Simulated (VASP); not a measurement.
# Which face does V expose?, part 5 of 6

Which face of V is cheapest, and which holds its electrons hardest?

VASP 6.6.1; PBEsol, no spin polarisation; plane waves and PAW (V).

So far. Step 5 (Potential and states of the slab, 7 atoms, face V(110)): The vacuum level lies 4.86 eV above the Fermi level at the upper face; both faces agree, as the slab has next to no dipole. Step 6 (Relaxing the slab, 9 atoms, face V(100)): The run ended after 15 ionic steps, 0.247 eV below its first step, once the forces on the free atoms met EDIFFG = -0.03.

### Step 7. Potential and states of the slab, 9 atoms, face V(100)

Input file INCAR:

```
SYSTEM = V
PREC = Normal
ENCUT = 320
EDIFF = 1E-06
NELM = 120
ISMEAR = 1
SIGMA = 0.15
LREAL = .FALSE.
ALGO = Fast
GGA = PS
NBANDS = 31
LASPH = .TRUE.
LORBIT = 11
LWAVE = .FALSE.
LCHARG = .TRUE.
KPAR = 4
IDIPOL = 3
LDIPOL = .TRUE.
DIPOL = 0.5 0.5 0.5
LVHAR = .TRUE.
LVACPOTAV = .TRUE.
NEDOS = 1500
```

Input file POSCAR:

```
V
1.0
    2.9431527152      0.0000000000      0.0000000000
    0.0000000000      2.9431527152      0.0000000000
    0.0000000000      0.0000000000     26.7726108608
V
9
Direct
    0.0000000000      0.0000000000      0.2863787560
    0.5000000000      0.5000000000      0.3341486505
    0.0000000000      0.0000000000      0.3891495472
    0.5000000000      0.5000000000      0.4457156712
    0.0000000000      0.0000000000      0.5000000000
    0.5000000000      0.5000000000      0.5542843288
    0.0000000000      0.0000000000      0.6108504528
    0.5000000000      0.5000000000      0.6658513495
    0.0000000000      0.0000000000      0.7136212440
```

Input file KPOINTS:

```
Automatic mesh
0
Gamma
10 10 1
0 0 0
```

PAW data sets: V (PBE family, release 64).

Run with:

```console
mpirun -np 4 vasp_std
```

The program printed:

```text
[... set-up lines as in an earlier step ...]
 entering main loop
       N       E                     dE             d eps       ncg     rms          rms(c)
DAV:   1     0.289631842123E+03    0.28963E+03   -0.11488E+04  1310   0.981E+02
DAV:   2    -0.458143839156E+02   -0.33545E+03   -0.31978E+03  1310   0.291E+02
DAV:   3    -0.978004538936E+02   -0.51986E+02   -0.48175E+02  2120   0.135E+02
DAV:   4    -0.101375334779E+03   -0.35749E+01   -0.34830E+01  1988   0.527E+01
DAV:   5    -0.101513782412E+03   -0.13845E+00   -0.13734E+00  2141   0.748E+00    0.398E+01
RMM:   6    -0.120146674662E+03   -0.18633E+02   -0.15738E+02  2393   0.176E+02    0.470E+01
RMM:   7    -0.936766105605E+02    0.26470E+02   -0.11460E+02  1443   0.119E+02    0.231E+01
RMM:   8    -0.931242027718E+02    0.55241E+00   -0.13778E+02  1559   0.118E+02    0.232E+01
RMM:   9    -0.850215221545E+02    0.81027E+01   -0.28398E+01  1398   0.578E+01    0.121E+01
RMM:  10    -0.832801679252E+02    0.17414E+01   -0.20387E+01  1935   0.229E+01    0.769E+00
RMM:  11    -0.837020352904E+02   -0.42187E+00   -0.70661E+00  2060   0.101E+01    0.711E+00
RMM:  12    -0.840580279569E+02   -0.35599E+00   -0.31867E+00  1996   0.600E+00    0.755E+00
RMM:  13    -0.840081805745E+02    0.49847E-01   -0.37204E+00  1986   0.125E+01    0.659E+00
RMM:  14    -0.841359010816E+02   -0.12772E+00   -0.30140E+00  1886   0.129E+01    0.598E+00
RMM:  15    -0.835775464193E+02    0.55835E+00   -0.14023E+00  1745   0.101E+01    0.281E+00
RMM:  16    -0.836006756559E+02   -0.23129E-01   -0.49962E-01  2067   0.273E+00    0.232E+00
RMM:  17    -0.835998778792E+02    0.79778E-03   -0.25276E-01  1846   0.261E+00    0.196E+00
RMM:  18    -0.835952726924E+02    0.46052E-02   -0.11450E-01  1943   0.167E+00    0.134E+00
RMM:  19    -0.835755404299E+02    0.19732E-01   -0.37550E-02  1722   0.157E+00    0.773E-01
RMM:  20    -0.835733012426E+02    0.22392E-02   -0.30315E-02  1929   0.913E-01    0.476E-01
RMM:  21    -0.835743707103E+02   -0.10695E-02   -0.20355E-02  2053   0.560E-01    0.333E-01
RMM:  22    -0.835743901146E+02   -0.19404E-04   -0.25917E-03  1683   0.405E-01    0.239E-01
RMM:  23    -0.835743198339E+02    0.70281E-04   -0.33940E-03  1852   0.360E-01    0.124E-01
RMM:  24    -0.835743535675E+02   -0.33734E-04   -0.13774E-03  2130   0.131E-01    0.681E-02
RMM:  25    -0.835743154697E+02    0.38098E-04   -0.42265E-04  1808   0.133E-01    0.406E-02
RMM:  26    -0.835745190621E+02   -0.20359E-03   -0.11697E-03  2058   0.165E-01    0.765E-02
RMM:  27    -0.835744565762E+02    0.62486E-04   -0.12391E-04  1754   0.808E-02    0.547E-02
RMM:  28    -0.835744574443E+02   -0.86812E-06   -0.13790E-04  1948   0.552E-02    0.214E-02
RMM:  29    -0.835745034981E+02   -0.46054E-04   -0.12577E-04  2055   0.480E-02    0.221E-02
RMM:  30    -0.835745210738E+02   -0.17576E-04   -0.33407E-08  1781   0.347E-02    0.163E-02
RMM:  31    -0.835745364016E+02   -0.15328E-04   -0.52771E-07  1828   0.260E-02    0.538E-03
RMM:  32    -0.835745405715E+02   -0.41700E-05    0.13552E-05  1499   0.105E-02    0.666E-03
RMM:  33    -0.835745415825E+02   -0.10110E-05    0.19012E-05  1189   0.138E-02    0.285E-03
RMM:  34    -0.835745417315E+02   -0.14898E-06    0.17519E-05  1117   0.442E-03    0.250E-03
RMM:  35    -0.835745416806E+02    0.50895E-07    0.15767E-05  1092   0.747E-03    0.155E-03
RMM:  36    -0.835745407135E+02    0.96704E-06    0.13166E-05  1081   0.681E-03    0.742E-04
RMM:  37    -0.835745395846E+02    0.11290E-05    0.11706E-05   969   0.242E-03    0.339E-04
RMM:  38    -0.835745386035E+02    0.98108E-06    0.96598E-06   925   0.260E-03
 [... a notice as in an earlier step ...]

   1 F= -.83574539E+02 E0= -.83573228E+02  d E =-.393245E-02
```

Elapsed: 81 s, on 4 MPI ranks of AMD EPYC 7R43, shared host; peak memory 0.64 GiB; 5.3 min of CPU time.

OUTCAR, selected parts (step 7):

```text
   NELECT =      45.0000    total number of electrons

 E-fermi :   1.4780

 k-point     1 :       0.0000    0.0000    0.0000
  band No.  band energies     occupation
    ...
     10      -1.1591      2.00000
     11      -1.0577      2.00000
     12      -1.0389      2.00000
     13      -0.2711      2.00000
     14       0.6917      2.00000
     15       1.7076     -0.05250
     16       1.7333     -0.03691
     17       1.7415     -0.03226
     18       1.7911     -0.01191
     19       1.7920     -0.01168
    ...

  Total       -1.7994135     -1.7994135     -0.1876324      0.0000000     -0.0000000     -0.0000000
  in kB      -12.4315490    -12.4315490     -1.2962897      0.0000000     -0.0000000     -0.0000000
  external PRESSURE =      -8.7197959 kB  Pullay stress =       0.0000000 kB

 POSITION                                       TOTAL-FORCE (eV/Angst)
 -----------------------------------------------------------------------------------
      0.00000      0.00000      7.66711         0.000000      0.000000      0.015094
      1.47158      1.47158      8.94603         0.000000      0.000000      0.020765
      0.00000      0.00000     10.41855        -0.000000      0.000000     -0.020409
      1.47158      1.47158     11.93297         0.000000      0.000000     -0.032745
      0.00000      0.00000     13.38631         0.000000      0.000000     -0.000000
      1.47158      1.47158     14.83964         0.000000     -0.000000      0.032745
      0.00000      0.00000     16.35406         0.000000     -0.000000      0.020409
      1.47158      1.47158     17.82658         0.000000      0.000000     -0.020765
      0.00000      0.00000     19.10550        -0.000000      0.000000     -0.015094
 -----------------------------------------------------------------------------------
    total drift:                               -0.000000      0.000000     -0.000000

  FREE ENERGIE OF THE ION-ELECTRON SYSTEM (eV)
  ---------------------------------------------------
  free  energy   TOTEN  =       -83.5745386035 eV

  energy  without entropy=      -83.5706061573  energy(sigma->0) =      -83.57322779

 vacuum level on the upper side and lower side of the slab         5.278         5.278

[... 8 parts as in an earlier step ...]

[... 10 further parts left out ...]
```

This step gave:

```yaml
electronic_cycles: 38
free_energy_toten: -83.5745 eV
energy_at_zero_smearing: -83.5732 eV
fermi_energy: 1.478 eV
vacuum_levels: 5.278, 5.278 eV
work_functions_of_the_upper_and_lower_face: 3.8, 3.8 eV
```

The planar average of the electrostatic potential oscillates, so the rows of the table below give means over windows of 1.45 Å about each position, cut where the curve ends. Its maxima inside the range that stand out by 2 % of the span (Å: eV): 9.7: -5.73, 11.2: -5.25, 12.7: -5.84, 14.1: -5.84, 15.6: -5.25, 17.1: -5.73. Its minima: 7.9: -8.25, 10.4: -7.52, 11.9: -7.46, 13.4: -7.40, 14.8: -7.46, 16.4: -7.52, 18.9: -8.25.

Zero at the Fermi level. The planar average of the electrostatic potential by height; means over each step:

| height (Å) | planar average of the electrostatic potential (eV) |
| --- | --- |
| 0.72 | 3.80 |
| 2.17 | 3.80 |
| 3.62 | 3.80 |
| 5.07 | 3.63 |
| 6.52 | 0.316 |
| 7.97 | -7.70 |
| 9.42 | -6.71 |
| 10.87 | -6.34 |
| 12.32 | -6.60 |
| 13.77 | -6.59 |
| 15.22 | -6.34 |
| 16.67 | -6.58 |
| 18.12 | -7.71 |
| 19.57 | -4.29 |
| 21.02 | 3.08 |
| 22.47 | 3.77 |
| 23.92 | 3.80 |
| 25.37 | 3.80 |

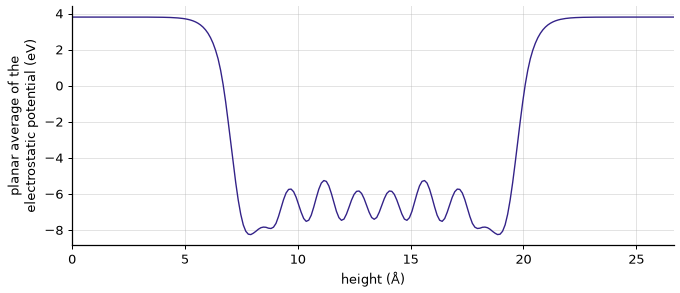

Planar average of the electrostatic potential, plotted against height.

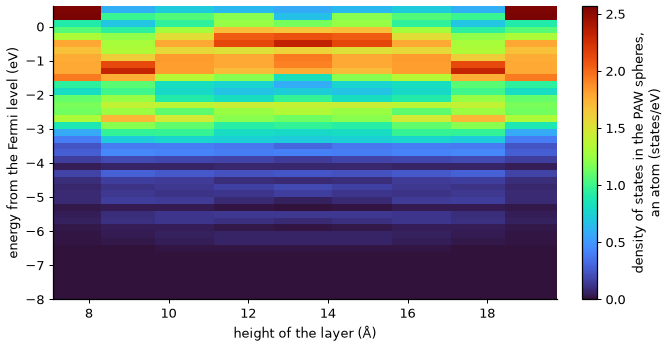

Density of states in the PAW spheres, an atom over height of the layer and energy from the Fermi level.

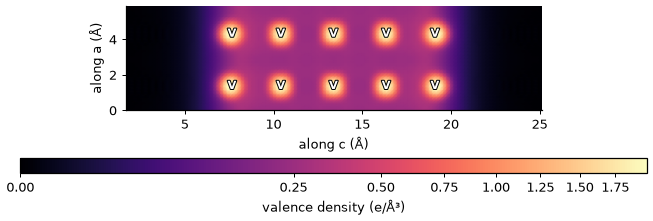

Valence density in the ca plane at fractional y = 0.000, with atoms of V within 0.2 Å of it. It is the smooth field of the valence electrons, not physical close to the nuclei. The map starts off the cell's origin, so that atoms lie inside it. The colour scale is stretched toward low values. The far vacuum is left out of the map.

The map of layer states is cut here 0.5 eV above the Fermi level, so it leaves out the states above that.

The vacuum level lies 3.80 eV above the Fermi level at the upper face; both faces agree, as the slab has next to no dipole.

The program found no field-free point at its default tolerance, but its printed level agrees with the flat part of the planar average.

On this mesh the fine structure of the density of states is sampling noise, and high empty states may be cut by the number of bands.

### Step 8. Surface relaxation, 11 atoms, face V(111)

System of this step: V(111). The cell holds 11 atoms: 11 V. Its edges and angles: a = 4.162 Å, b = 4.162 Å, c = 23.496 Å, α = 90.0°, β = 90.0°, γ = 60.0°. It derives from V. 11 layers of bcc V, cut at this functional's lattice. Vacuum lies along c.

Input file INCAR:

```
SYSTEM = V
PREC = Normal
ENCUT = 320
EDIFF = 1E-05
NELM = 120
ISMEAR = 1
SIGMA = 0.15
LREAL = .FALSE.
ALGO = Fast
GGA = PS
NBANDS = 38
LASPH = .TRUE.
LORBIT = 11
LWAVE = .FALSE.
LCHARG = .FALSE.
KPAR = 4
IBRION = 2
NSW = 40
ISIF = 2
EDIFFG = -0.03
POTIM = 0.4
MAXMIX = 40
```

Input file POSCAR:

```
V
1.0
    4.1622464860      0.0000000000      0.0000000000
    2.0811232430      3.6046111937      0.0000000000
    0.0000000000      0.0000000000     23.4961500619
V
11
Direct
    0.6666666700      0.6666666700      0.3192012300
    0.0000000000      0.0000000000      0.3553609800
    0.3333333300      0.3333333300      0.3915207400
    0.6666666700      0.6666666700      0.4276804900
    0.0000000000      0.0000000000      0.4638402500
    0.3333333300      0.3333333300      0.5000000000
    0.6666666700      0.6666666700      0.5361597500
    0.0000000000      0.0000000000      0.5723195100
    0.3333333300      0.3333333300      0.6084792600
    0.6666666700      0.6666666700      0.6446390200
    0.0000000000      0.0000000000      0.6807987700
```

Input file KPOINTS:

```
Automatic mesh
0
Gamma
9 9 1
0 0 0
```

Run with:

```console
mpirun -np 4 vasp_std
```

The program printed:

```text
[banner, memory and clock lines left out]
running    4 mpi-ranks, on    1 nodes
[...]
[... a notice as in an earlier step ...]

 LDA part: xc-table for (Slater+PW92), standard interpolation
 POSCAR, INCAR and KPOINTS ok, starting setup
[...]
entering main loop
       N       E                     dE             d eps       ncg     rms          rms(c)
DAV:   1     0.360683917217E+03    0.36068E+03   -0.13726E+04   912   0.924E+02
DAV:   2    -0.549193672803E+02   -0.41560E+03   -0.39691E+03   912   0.286E+02
DAV:   3    -0.119794465363E+03   -0.64875E+02   -0.61863E+02  1530   0.131E+02
DAV:   4    -0.124809439807E+03   -0.50150E+01   -0.48870E+01  1464   0.537E+01
[...]
RMM:  34    -0.994986031236E+02   -0.18872E-04    0.11831E-06   555   0.135E-02    0.599E-03
RMM:  35    -0.994986162255E+02   -0.13102E-04    0.78580E-07   550   0.199E-02    0.907E-03
RMM:  36    -0.994986203185E+02   -0.40930E-05    0.22177E-06   542   0.111E-02
   1 F= -.99498620E+02 E0= -.99497604E+02  d E =-.994986E+02
[... from here on, the cycles between the ionic steps are left out ...]
   2 F= -.99742181E+02 E0= -.99741154E+02  d E =-.243560E+00
   3 F= -.99985929E+02 E0= -.99987789E+02  d E =-.487308E+00
   5 F= -.10005493E+03 E0= -.10005909E+03  d E =-.690033E-01
   6 F= -.10004687E+03 E0= -.10005387E+03  d E =-.609392E-01
   7 F= -.10006983E+03 E0= -.10007491E+03  d E =-.839024E-01
   8 F= -.10006994E+03 E0= -.10007510E+03  d E =-.840134E-01
   9 F= -.10007641E+03 E0= -.10008140E+03  d E =-.646440E-02
  10 F= -.10007689E+03 E0= -.10008180E+03  d E =-.694673E-02
  11 F= -.10008051E+03 E0= -.10008553E+03  d E =-.362030E-02
  12 F= -.10008062E+03 E0= -.10008565E+03  d E =-.373351E-02
  13 F= -.10008114E+03 E0= -.10008602E+03  d E =-.514945E-03
 trial-energy change:   -0.000515  1 .order   -0.000486   -0.001087    0.000115
 step:   3.1149(harm=  3.1149)  dis= 0.00632  next Energy=  -100.081114 (dE=-0.491E-03)
 reached required accuracy - stopping structural energy minimisation
```

Run time: 4.1 min. Hardware: 4 MPI ranks; peak memory 0.81 GiB.

OUTCAR, selected parts (step 8):

```text
  Total       -1.2594290     -1.2594290     -0.0777847      0.0000000      0.0000000     -0.0000000
  in kB       -5.7240228     -5.7240228     -0.3535264      0.0000000      0.0000000     -0.0000000
  external PRESSURE =      -3.9338573 kB  Pullay stress =       0.0000000 kB

 POSITION                                       TOTAL-FORCE (eV/Angst)
 -----------------------------------------------------------------------------------
      4.16225      2.40307      7.81517        -0.000000      0.000000      0.005301
      0.00000      0.00000      8.45828        -0.000000      0.000000      0.009122
      2.08112      1.20154      9.15554         0.000000      0.000000     -0.015177
      4.16225      2.40307     10.09519        -0.000000      0.000000     -0.007198
      2.08112      3.60461     10.90396         0.000000     -0.000000      0.002928
      2.08112      1.20154     11.74808        -0.000000     -0.000000     -0.000000
      4.16225      2.40307     12.59219        -0.000000      0.000000     -0.002928
      0.00000      0.00000     13.40096         0.000000      0.000000      0.007198
      2.08112      1.20154     14.34061        -0.000000      0.000000      0.015177
      4.16225      2.40307     15.03787         0.000000     -0.000000     -0.009122
      0.00000      0.00000     15.68098         0.000000      0.000000     -0.005301
 -----------------------------------------------------------------------------------
    total drift:                               -0.000001     -0.000000      0.000000

  FREE ENERGIE OF THE ION-ELECTRON SYSTEM (eV)
  ---------------------------------------------------
  free  energy   TOTEN  =      -100.0811373841 eV

  energy  without entropy=     -100.0957879727  energy(sigma->0) =     -100.08602091

[... 1 part as in an earlier step ...]

[... 3 further parts left out ...]
[key lines of the parts left out:]
E-fermi :   0.3245
```

The run keeps the 12 symmetry operations of its start, so it cannot find a distortion of lower symmetry.

Relaxation path:

```
step  energy less that of the first step (eV)  largest force (eV/Å)
   1                                   0.0000                1.4006
   2                                  -0.2436                1.1340
   3                                  -0.4873                0.2909
   4                                  -0.5094                0.2559
   5                                  -0.5563                0.1732
   6                                  -0.5482                0.2845
   7                                  -0.5712                0.1675
   8                                  -0.5713                0.1808
   9                                  -0.5778                0.0861
  10                                  -0.5783                0.1160
  11                                  -0.5819                0.0377
  12                                  -0.5820                0.0471
  13                                  -0.5825                0.0152
```

The atoms that moved most (Å):

| atom | dx | dy | dz | length |
| --- | --- | --- | --- | --- |
| V1 | 0.000 | 0.000 | 0.315 | 0.315 |
| V11 | 0.000 | 0.000 | -0.315 | 0.315 |
| V10 | 0.000 | 0.000 | -0.109 | 0.109 |
| V2 | 0.000 | 0.000 | 0.109 | 0.109 |
| V4 | 0.000 | 0.000 | 0.046 | 0.046 |
| V8 | 0.000 | 0.000 | -0.046 | 0.046 |
| V3 | 0.000 | 0.000 | -0.044 | 0.044 |
| V9 | 0.000 | 0.000 | 0.044 | 0.044 |

The relaxed structure:

```
V
1.0
     4.16225    0.00000    0.00000
     2.08112    3.60461    0.00000
     0.00000    0.00000   23.49615
V
11
Direct
  0.66667 0.66667 0.33261
  0.00000 0.00000 0.35999
  0.33333 0.33333 0.38966
  0.66667 0.66667 0.42965
  0.00000 0.00000 0.46407
  0.33333 0.33333 0.50000
  0.66667 0.66667 0.53593
  0.00000 0.00000 0.57035
  0.33333 0.33333 0.61034
  0.66667 0.66667 0.64001
  0.00000 0.00000 0.66739
```

The run ended after 13 ionic steps, 0.583 eV below its first step, once the forces on the free atoms met EDIFFG = -0.03.

(Continued in part 6 of 6.)

[Lines on the potential files, build, host, timing and source positions are cut from VASP's logs without a mark.]

[Logs are printed without paths, hosts, clocks, repeated set-up lines and the standing remarks that a program may print on its own settings, such as how far it seeks lower states.]

[Hosts, paths, dates, database ids (printed as entryN), source tags and the programs' standing remarks are cut or masked in the printed files.]

[Runs that stopped without an error message from VASP are left out.]

[In band tables of VASP the shares of atoms and orbitals are scaled to a sum of 1 inside the atoms' spheres.]
